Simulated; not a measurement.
# ScTaB4 (TaScB4, AlB2-type layers in turn): phonon-mediated transition temperature, part 2 of 2

What Tc do the phonons of ScTaB4 (TaScB4, AlB2-type layers in turn) give, and how does it depend on μ*? The cell shown first is a relaxed one, from steps not shown here.

DFT PBE, scalar-relativistic, plane waves, PAW.

So far, log mean phonon energy ħω_log (meV): step 2 (coupling and resistivity: q 3×3×1, k 9×9×3, scattering …) 41.4.

The structure was built from a prototype and need not be the compound's stable phase.

### Step 3. Resistivity: scattering mesh 24×24×8

The next rung changes the scattering mesh, which samples the Fermi surface.

Contents of input.yaml:

```yaml
crystal:
  lattice:
    - [3.0901812247, 0.0, 0.0]
    - [-1.5450906124, 2.6761754429, 0.0]
    - [0.0, 0.0, 6.88424851]
  atoms:
    - { symbol: Ta, position: [0.0, 0.0, 0.0] }
    - { symbol: Sc, position: [0.0, 0.0, 0.5] }
    - { symbol: B, position: [0.3333333333, 0.6666666667, 0.2446624617] }
    - { symbol: B, position: [0.6666666667, 0.3333333333, 0.2446624617] }
    - { symbol: B, position: [0.3333333333, 0.6666666667, 0.7553375383] }
    - { symbol: B, position: [0.6666666667, 0.3333333333, 0.7553375383] }
kpoints:
  mp_grid: { grid: [9, 9, 3] }
hamiltonian:
  xc: pbe
scf:
  occupations: { method: methfessel_paxton, width: 0.2 }
output:
  eigenvalues: true
phonons:
  method: dfpt
  qmesh: [3, 3, 1]
  temperatures: { t_max: 1000, t_step: 50 }
  qpath:
    path:
      - [[0.0, 0.0, 0.0], [0.5, 0.0, 0.0], [0.33333333, 0.33333333, 0.0], [0.0, 0.0, 0.0], [0.0, 0.0, 0.5], [0.5, 0.0, 0.5], [0.33333333, 0.33333333, 0.5], [0.0, 0.0, 0.5]]
      - [[0.5, 0.0, 0.5], [0.5, 0.0, 0.0]]
      - [[0.33333333, 0.33333333, 0.5], [0.33333333, 0.33333333, 0.0]]
    npoints: 10
  electrical_resistivity:
    mesh: [24, 24, 8]
    temperatures: [20.0, 50.0, 77.0, 100.0, 150.0, 200.0, 300.0, 400.0, 600.0, 800.0]
  superconductivity: { mesh: [24, 24, 8] }
```

On the command line:

```
$ dft run input.yaml --threads 4 --pin off --max-ram 16384MiB --backend cpu --events-out ev --progress --plain --runs-dir out
```

Numbers of over 12 decimals in the logs are rounded to 6 here.

Output:

```text
[...]
Crystal: 6 atoms, lattice volume = 56.932 Å³
Basis set: ecut = 420 eV, 1115 PW (Γ), exchange–correlation on 48×48×96 points (8 copies of the dense FFT grid, shifted against one another)
Bands: 24, of which v1, the nominal top of the filled ones, is band 18 counted from 1 (17 counted from 0)
Symmetry: 24 space group operations
k-points: 24 of 243
[...]
SCF iter   1: F=—  HF=-12697.093729 eV  |F-HF|=—  |Δ(HF+E_count)|=         —  Δρ=1.02e-2  dr2=4.49e-1  ethr=1.77e-3  ⟨swp⟩=5.0  Hψ=2489  notcnv=0
[...]
SCF iter   9: F=-12697.043462 eV  HF=-12697.043462 eV  |F-HF|=1.82e-12  |Δ(HF+E_count)|=  1.82e-12  S|Δr|=    0.00e0  Δρ=2.18e-8  dr2=6.63e-13  ethr=1.00e-12  ⟨swp⟩=5.0  Hψ=2114  notcnv=0
SCF 1 converged in 9 iterations: F = -12697.043462 eV  dr2 = 6.63e-13
[...]
NSCF: frozen V_eff on 24 k-points
[...]
SCF iter   1: F=—  HF=-12697.093729 eV  |F-HF|=—  |Δ(HF+E_count)|=         —  Δρ=1.02e-2  dr2=4.49e-1  ethr=1.77e-3  ⟨swp⟩=5.0  Hψ=2489  notcnv=0
[...]
SCF iter   9: F=-12697.043462 eV  HF=-12697.043462 eV  |F-HF|=0.00e0  |Δ(HF+E_count)|=  1.82e-12  S|Δr|=    0.00e0  Δρ=2.15e-8  dr2=6.45e-13  ethr=1.00e-12  ⟨swp⟩=2.0  Hψ=1083  notcnv=0
SCF 2 converged in 9 iterations: F = -12697.043462 eV  dr2 = 6.45e-13
[...]
SCF converged after 9 iterations
[...]
Free energy (F): -12697.043462 eV
[...]
Internal energy: -12697.040044 eV  (E = F + TS)
E sigma→0 (E₀):  -12697.042607 eV
Entropy (-TS):   -0.003418 eV (-0.570 meV/atom)
Fermi energy:    16.027809 eV
[...]
--- Band table (eV; the first three rows and the last of 24) ---
  k-point 0: bands = [... 14 lower, 13.1878, 14.9281, 14.9281, 15.7642, 15.7642, 16.8207, 16.8207, 17.8413, ... 2 higher]
  k-point 1: bands = [... 14 lower, 14.4553, 14.4553, 14.8628, 15.9771, 15.9771, 17.1341, 17.6904, 17.6904, ... 2 higher]
  k-point 2: bands = [... 14 lower, 13.3756, 13.4421, 13.6389, 16.0129, 16.9717, 17.0883, 17.2310, 18.0006, ... 2 higher]
  k-point 23: bands = [... 14 lower, 12.6956, 12.6956, 13.3026, 13.3026, 18.3854, 18.3854, 18.4803, 19.8001, ... 2 higher]
[...]
ASR residual: 8.668e-6 → 0.000e0 eV/Å²; symmetrization residual: 1.366e-7 eV/Å²
  ASR residual per site (eV/Å²): 2.64e-6 8.67e-6 9.89e-7 9.89e-7 9.89e-7 9.89e-7
[...]
--- Phonons (arbitrary-q DFPT): 3 irreducible q on the 3×3×1 mesh ---
[...]
interpolated dispersion: 93 rows × 18 modes
[...]
--- Electrical resistivity: potentials and phonons of a 3×3×1 supercell ---
[...]
at the Fermi level of each mesh (of a tensor a third of its trace):
[...]
24×24×8                     0.3914              4.4374    0.1714    0.1768          41.008
        12×12×4                     0.3424              4.1257    0.1466    0.1502          41.233
  resistivity on the deck's mesh, µΩ·cm:
[...]
20.00     7.7804e-4              no     6.0405e-4     6.0405e-4     1.1260e-3       1.4367e-3         1.0165e-3
     50.00     9.3639e-2              no     7.2420e-2     7.2420e-2     1.3608e-1       1.5125e-1         9.7079e-2
     77.00     4.5103e-1              no     3.4333e-1     3.4333e-1     6.6642e-1       5.8822e-1         4.6344e-1
    100.00     9.2507e-1              no     6.9844e-1     6.9844e-1      1.3783e0        1.1122e0         9.4558e-1
    150.00      2.3274e0              no      1.7323e0      1.7323e0      3.5176e0        2.6221e0          2.3566e0
    200.00      4.1534e0              no      3.0556e0      3.0556e0      6.3490e0        4.5504e0          4.1813e0
    300.00      8.5819e0              no      6.2310e0      6.2310e0      1.3284e1        9.0987e0          8.5886e0
    400.00      1.3357e1              no      9.6353e0      9.6353e0      2.0801e1        1.3976e1          1.3333e1
    600.00      2.2806e1              no      1.6295e1      1.6295e1      3.5829e1        2.3887e1          2.2711e1
    800.00      3.1908e1              no      2.2615e1      2.2615e1      5.0494e1        3.3819e1          3.1727e1
[...]
vibrations of 9 cells: unjudged by the run; compare a larger repeat
[...]
--- Superconductivity: potentials and phonons of a 3×3×1 supercell ---
           mesh         λ    ħω_log (meV)  μ* declared at (meV)
        24×24×8    0.1714          41.008               57.087
        12×12×4    0.1466          41.233               57.601
  λ by the species' shares of the modes' patterns: Ta 0.0619, Sc 0.0261, B 0.0833
[...]
0.08      0.000         0.000    none_found    none_found    none_found    none_found     none_found
      0.10      0.000         0.000    none_found    none_found    none_found    none_found     none_found
      0.12      0.000         0.000    none_found    none_found    none_found    none_found     none_found
      0.13      0.000         0.000    none_found    none_found    none_found    none_found     none_found
      0.14      0.000         0.000    none_found    none_found    none_found    none_found     none_found
      0.16          -             -    none_found    none_found    none_found    none_found     none_found
      0.20          -             -    none_found    none_found    none_found    none_found     none_found
  none_found: no transition down to 0.1 K
[...]
vibrations of 9 cells: unjudged by the run; compare a larger repeat
[...]
```

Elapsed: 2.8 min, on 4 threads of Arm Neoverse V1, shared host; peak memory 1.8 GiB.

Numbers from this step:

* resistivity at 300 K: 8.582 μΩ cm, mean of the axes
* coupling constant λ: 0.1714
* density of states at the Fermi level: 0.3914 states/eV a spin and cell
* log mean phonon energy ħω_log: 41.01 meV
* transport coupling constant λ_tr: 0.174, 0.174, 0.1822 (xx, yy, zz)
* Drude plasma energy: 4.869, 4.869, 3.414 eV (xx, yy, zz)
* resistivity times mean free path: 15.87, 15.87, 34.56 × 10⁻¹⁶ Ω m² (xx, yy, zz)
* second-moment phonon energy ħω₂: 57.09 meV

An empty cell: under 1 mK by a formula, or no transition down to the floor of the Eliashberg search. Transition temperatures:

| μ* | McMillan Tc (K) | Allen–Dynes Tc (K) |
| --- | --- | --- |
| 0.08 | - | - |
| 0.1 | - | - |
| 0.12 | - | - |
| 0.13 | - | - |
| 0.14 | - | - |
| 0.16 | - | - |
| 0.2 | - | - |

The Eliashberg function α²F has structure finer than the step of the table below, so its rows give means over 5 meV, whole bins alone (the curve runs from 0.401 to 102 meV). Peaks (meV: height): α²F 21.3: 0.230, 36.5: 0.0594, 65.4: 0.320, 72.6: 0.110, 74.2: 0.095, 99.9: 0.356; α²F tr 21.3: 0.215, 36.5: 0.0735, 65.4: 0.383, 72.6: 0.114, 74.2: 0.103, 99.9: 0.349.

Table of Eliashberg function α²F by phonon energy; means over each step:

| phonon energy (meV) | α²F | α²F tr |
| --- | --- | --- |
| 5 | 2.7e-4 | 1.4e-4 |
| 10 | 0.00191 | 0.00116 |
| 15 | 0.00818 | 0.00578 |
| 20 | 0.108 | 0.110 |
| 25 | 0.00967 | 0.00959 |
| 30 | 0.0137 | 0.00998 |
| 35 | 0.0355 | 0.0425 |
| 40 | 0.0412 | 0.0487 |
| 45 | 0.00187 | 0.00223 |
| 50 | 0.00307 | 0.00185 |
| 55 | 0.0171 | 0.0110 |
| 60 | 0.0416 | 0.0397 |
| 65 | 0.197 | 0.224 |
| 70 | 0.0523 | 0.0518 |
| 75 | 0.0439 | 0.0470 |
| 80 | 0.0138 | 0.0159 |
| 85 | 0.0204 | 0.0245 |
| 90 | 0.0193 | 0.0239 |
| 95 | 0.0293 | 0.0399 |

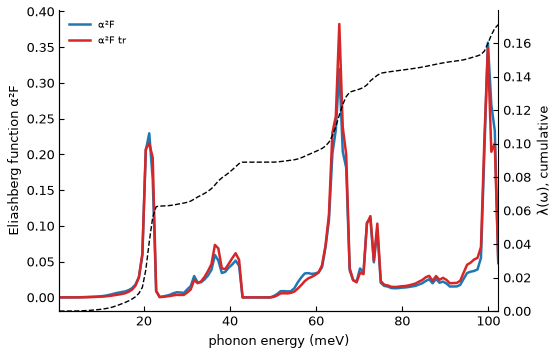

Eliashberg function α²F against phonon energy. The dashed line is the running λ.

The Eliashberg function α²F has structure finer than the step of the table below, so its rows give means over 10 meV, whole bins alone (the curve runs from 0.401 to 102 meV). Peaks (meV: height): α²F 21.3: 0.230, 65.4: 0.320, 72.6: 0.110, 99.9: 0.356; Ta 21.3: 0.227; Sc 36.5: 0.0574, 41.3: 0.0493; B 65.4: 0.313, 72.6: 0.110, 74.2: 0.0949, 99.9: 0.356.

The Eliashberg function α²F by phonon energy; means over each step:

| phonon energy (meV) | α²F | Ta | Sc | B |
| --- | --- | --- | --- | --- |
| 10 | 0.00260 | 0.00215 | 1.9e-4 | 2.7e-4 |
| 20 | 0.0602 | 0.0590 | 4.2e-4 | 7.6e-4 |
| 30 | 0.0141 | 9.2e-4 | 0.0120 | 0.00120 |
| 40 | 0.0332 | 1.7e-4 | 0.0319 | 0.00110 |
| 50 | 0.00389 | 1.0e-4 | 9.7e-6 | 0.00378 |
| 60 | 0.0726 | 9.0e-4 | 0.00297 | 0.0687 |
| 70 | 0.0968 | 2.1e-4 | 0.00102 | 0.0956 |
| 80 | 0.0154 | 0 | 1.0e-4 | 0.0154 |
| 90 | 0.0209 | 0 | 6.0e-5 | 0.0208 |

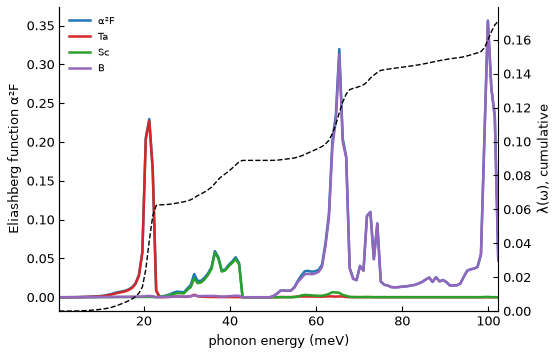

Eliashberg function α²F, plotted against phonon energy. The dashed line is the running λ.

### Step 4. Results

```yaml
meshes: q 3×3×1, k 9×9×3, scattering 24×24×8
coupling_constant_lambda: 0.171
log_mean_phonon_energy_omega_log: 41.0 meV
```

**Reading.** In the last run (PBE, q 3×3×1, k 9×9×3, scattering 24×24×8), with λ = 0.17 and ħω_log = 41.0 meV, Tc at μ* = 0.13 is under 1 mK by the formulas. In that run Allen and Dynes's formula gives no transition above 0.05 K at μ* = 0.10 or more. By the run's own test λ is not converged in the fine mesh: it moves by 14 % between the two finest. The run's transport test calls it not converged in the mesh; ρ(300 K) moves by 134 % in the component that moves most. These meshes are coarse. Over the runs, λ takes the values 0.150 and 0.171, in the order shown. The q mesh has one point along an axis, so branches along it are rough. No spin–orbit coupling, which matters for Ta. The structure is a hand-built model. The compound is a prototype filled by a generator; whether it can be made, and whether it orders so, was not tested. μ* is a typed number, phonons are harmonic, and spin fluctuations are left out; with λ this near or under μ*(1 + 0.62 λ), the formulas give Tc only to its order of magnitude, or none.

[Logs are printed without paths, hosts, clocks, repeated set-up lines and the standing remarks that a program may print on its own settings, such as how far it seeks lower states.]

[Hosts, paths, dates, database ids (printed as entryN), source tags and the programs' standing remarks are cut or masked in the printed files.]
